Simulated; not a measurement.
# AlN (honeycomb monolayer): converging the G0W0 gap, part 2 of 2

Aim: see how the G0W0 gap of AlN (honeycomb monolayer) on PBE moves with empty bands and screening cutoff, and what each rung costs.

G0W0 on PBE, plane waves, PAW; PAW set soft_1. Known limits of the many-body steps: not at the basis limit; coarse mesh for a sheet.

So far. Step 5 (699 empty bands, screening to 135 eV): Against the run with 6×6×1 mesh, 380 empty bands, screening to 90 eV, PAW set soft_1 files, the gap moves by +0.14 eV.

## Step 6: Changing the k mesh: 3×3×1 mesh, 176 empty bands, screening to 54 eV, PAW set soft_1 files

Only the mesh changes. It samples the long-range screening, which converges on its own terms. Bands and cutoff differ from the step before, so it is read against an earlier run that matches them.

input.yaml reads:

```yaml
crystal:
  lattice:
    - [3.1264613863, 0.0, 0.0]
    - [-1.5632306931, 2.7075949845, 0.0]
    - [0.0, 0.0, 23.2]
  atoms:
    - { symbol: Al, position: [0.3333333333, 0.6666666667, 0.5000000517] }
    - { symbol: "N", position: [0.6666666667, 0.3333333333, 0.4999999483] }
  periodic: [true, true, false]
kpoints:
  mp_grid: { grid: [3, 3, 1] }
hamiltonian:
  xc: pbe
  pseudopotentials: { kind: paw, paw: { folder: soft_1 } }
scf:
  occupations: { method: fixed }
gw:
  n_empty_bands: 176
  ecut_chi: 54.0
  qp_bands: [v2, c2]
  qp_kpoints: band_edges
  screening: { model: contour_deformation }
```

On the command line:

```sh
> dft run input.yaml --threads 4 --pin off --max-ram 17510MiB --backend cpu --events-out ev --progress --plain --runs-dir out
```

Numbers of over 12 decimals in the logs are rounded to 6 here.

The program printed:

```text
[...]
Crystal: 2 atoms, lattice volume = 196.392 Å³
Basis set: ecut = 420 eV, 3809 PW (Γ)
Bands: 8, of which v1, the nominal top of the filled ones, is band 4 counted from 1 (3 counted from 0)
Symmetry: 12 space group operations
[...]
k-points: 3 of 9 (time reversal used)
[...]
1     5      0.0065    -3.9979    -2.6916    -7.6691  0.8219     1.0073     0.9860  root
     1     6      0.4736    -4.4259    -2.6187    -8.1350  0.8189     1.5958     1.5640  root
     2     3     -8.8819   -20.2962     3.9529   -15.0592  0.7233   -10.2237   -10.1660  root
     2     4     -5.2891   -19.5246     2.9124   -15.6001  0.7549    -6.3263    -6.3012  root
     2     5      0.7123    -3.8992    -3.3793    -8.3252  0.7979     1.7867     1.7590  root
     2     6      2.7826    -5.2493    -3.6830   -10.2204  0.7536     4.1207     4.0707  root
[key lines of the parts left out:]
SCF converged after 8 iterations
Free energy (F): -923.165865 eV
Fermi energy:    -5.289115 eV
```

It took 6.2 s on 4 threads of Arm Neoverse V1, shared host; peak memory 0.8 GiB; 21 s of CPU time.

Numbers from this step:

```
bands summed                                 : 180
plane waves in the screening matrix          : 153
G0W0 gap on the mesh                         : 4.750 eV
k of the valence top                         : 0.3333, 0.3333, 0
k of the conduction bottom                   : 0, 0, 0
starting gap on the mesh                     : 2.882 eV
least direct G0W0 gap on the computed points : 5.371 eV
```

Against the run with 6×6×1 mesh, 176 empty bands, screening to 54 eV, PAW set soft_1 files, the gap moves by −0.33 eV, while the start moved by −0.02 eV.

## Step 7: Changing the k mesh: 9×9×1 mesh, 176 empty bands, screening to 54 eV, PAW set soft_1 files

input.yaml: that of step 6 with these lines changed.

```diff
@@ -10,3 +10,3 @@
 kpoints:
-  mp_grid: { grid: [3, 3, 1] }
+  mp_grid: { grid: [9, 9, 1] }
 hamiltonian:
```

The program printed:

```text
[...]
Crystal: 2 atoms, lattice volume = 196.392 Å³
Basis set: ecut = 420 eV, 3809 PW (Γ)
Bands: 8, of which v1, the nominal top of the filled ones, is band 4 counted from 1 (3 counted from 0)
Symmetry: 12 space group operations
[...]
k-points: 12 of 81 (time reversal used)
[...]
1     6     -0.2480    -1.9016    -1.1362    -3.7177  0.8997     0.4367     0.4319  root
[...]
11     3     -8.9150   -20.3393     3.8189   -15.0784  0.7365   -10.4247   -10.3570  root
    11     4     -5.3186   -19.5449     2.7404   -15.6273  0.7723    -6.5210    -6.4958  root
    11     5      0.7131    -3.9232    -3.1955    -8.3354  0.8171     1.9583     1.9298  root
    11     6      2.7670    -5.2387    -3.6017   -10.2388  0.7675     4.2397     4.1654  root
[key lines of the parts left out:]
SCF converged after 8 iterations
Free energy (F): -923.240102 eV
Fermi energy:    -5.318588 eV
```

It took 56 s on 4 threads; peak memory 1 GiB; 3.6 min of CPU time.

Numbers from this step:

```
bands summed                                 : 180
plane waves in the screening matrix          : 153
G0W0 gap on the mesh                         : 5.094 eV
k of the valence top                         : 0.3333, 0.3333, 0
k of the conduction bottom                   : 0, 0, 0
starting gap on the mesh                     : 2.906 eV
least direct G0W0 gap on the computed points : 5.657 eV
```

Against the run with 3×3×1 mesh, 176 empty bands, screening to 54 eV, PAW set soft_1 files, the gap moves by +0.34 eV, while the start moved by +0.02 eV.

## Step 8: Side by side

Times are wall times on 4 threads of Arm Neoverse V1, shared host, good to a factor of about two.

| mesh | files | frequency | bands summed | cutoff (eV) | start (eV) | G0W0 (eV) | time | host memory (GiB) |
| --- | --- | --- | --- | --- | --- | --- | --- | --- |
| 6×6×1 | PAW set soft_1 | contour deformation | 66 | 27 | 2.905 | 4.962 | 5.3 s | 0.49 |
| 6×6×1 | PAW set soft_1 | contour deformation | 180 | 54 | 2.905 | 5.081 | 20 s | 1.0 |
| 6×6×1 | PAW set soft_1 | contour deformation | 384 | 90 | 2.905 | 5.309 | 91 s | 2.5 |
| 6×6×1 | PAW set soft_1 | contour deformation | 703 | 135 | 2.905 | 5.448 | 5.8 min | 5.7 |
| 3×3×1 | PAW set soft_1 | contour deformation | 180 | 54 | 2.882 | 4.750 | 6.2 s | 0.80 |
| 9×9×1 | PAW set soft_1 | contour deformation | 180 | 54 | 2.906 | 5.094 | 56 s | 1.0 |

How the two edges are built up, in eV (the quasiparticle level is the starting level plus Σx plus Σc less Vxc):

| run | edge | start | Σx | Σc | Vxc | Z | QP |
| --- | --- | --- | --- | --- | --- | --- | --- |
| 66 bands | valence top | -5.32 | -19.55 | 2.93 | -15.63 | 0.78 | -6.31 |
| 66 bands | conduction bottom | -2.41 | -4.33 | -2.22 | -7.60 | 0.86 | -1.35 |
| 180 bands | valence top | -5.32 | -19.55 | 2.75 | -15.63 | 0.77 | -6.49 |
| 180 bands | conduction bottom | -2.41 | -4.33 | -2.27 | -7.60 | 0.85 | -1.40 |
| 384 bands | valence top | -5.32 | -19.55 | 2.53 | -15.63 | 0.77 | -6.71 |
| 384 bands | conduction bottom | -2.41 | -4.33 | -2.27 | -7.60 | 0.85 | -1.40 |
| 703 bands | valence top | -5.32 | -19.55 | 2.35 | -15.63 | 0.76 | -6.88 |
| 703 bands | conduction bottom | -2.41 | -4.33 | -2.30 | -7.60 | 0.85 | -1.44 |

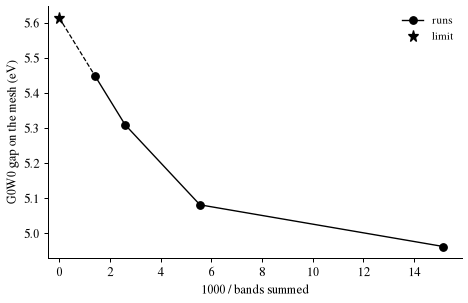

The gap against one over the number of bands; the dashed line carries the two highest rungs to the limit.

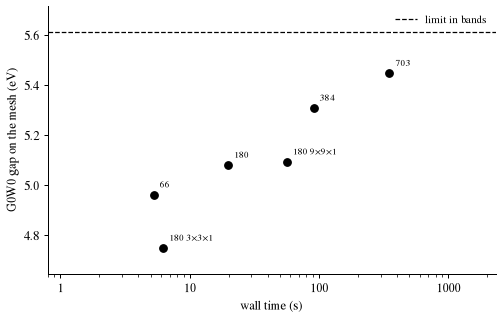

Result against wall time.

## Step 9: What came out

| Property | Result |
| --- | --- |
| 66 bands, 27 eV | 4.962 eV |
| 180 bands, 54 eV | 5.081 eV |
| 384 bands, 90 eV | 5.309 eV |
| 703 bands, 135 eV | 5.448 eV |
| estimated limit in bands and cutoff | 5.61 eV |
| mesh and start | 6×6×1, PBE |

A line in one over the bands through the two highest rungs gives 5.61 eV, +0.17 eV from the top rung; the pair below gives 5.51 eV, so the estimate is still climbing. The rungs stand 0.65 eV (66 bands), 0.53 eV (180 bands), 0.31 eV (384 bands) and 0.17 eV (703 bands) from it. From 66 to 703 bands the gap moves by +0.49 eV while the time grows 67-fold. Σc changes by −0.57 eV at the valence top and −0.09 eV at the conduction bottom, so the valence edge carries most of the change. On the 3×3×1 mesh in place of 6×6×1 the gap differs by −0.33 eV, of which −0.02 eV is already in the start. On the 9×9×1 mesh in place of 6×6×1 the gap differs by +0.01 eV, of which +0.001 eV is already in the start. The mesh in the plane is coarse for a sheet; gap and any exciton binding can still move on denser ones.

[Paths, hosts, dates, memory and timing lines, banners, echoed tables and standing remarks are left out of the program output.]

[Logs are printed without paths, hosts, clocks, repeated set-up lines and the standing remarks that a program may print on its own settings, such as how far it seeks lower states.]

[Runs of the session that timed out or met a known fault of the program may be left out.]

[Cells called generated may have been cut or substituted from an entry of the Crystallography Open Database or the Materials Project.]

[Hosts, paths, dates, database ids (printed as entryN), source tags and the programs' standing remarks are cut or masked in the printed files.]
